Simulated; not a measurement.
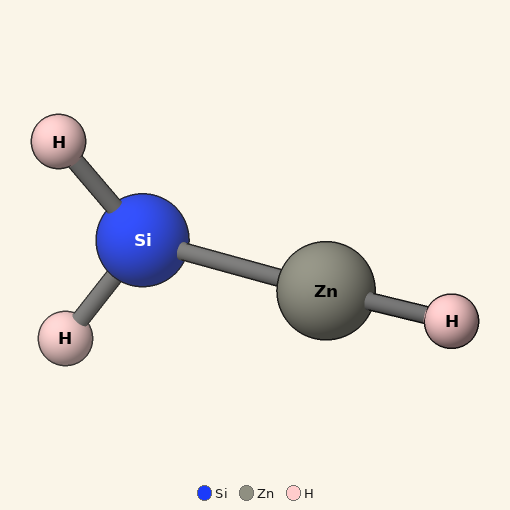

State: neutral, doublet. The geometry was computed by an optimisation with PBE0-D4/def2-TZVP. No frequency run is at hand to confirm it as a minimum. Level of theory: UHF-CCSD(T), frozen core with 3s3p of Cu, Zn/def2-TZVPP.

Predict the main results.

The species is H3SiZn (`[SiH2][ZnH]`).
- ⟨S²⟩ of the determinant: 0.768
- T1 diagnostic: 0.017

The run behind this (5 atoms in its input) took 45 s on 2 threads of Arm Neoverse V2. The host was shared with other jobs. The program was a development build.
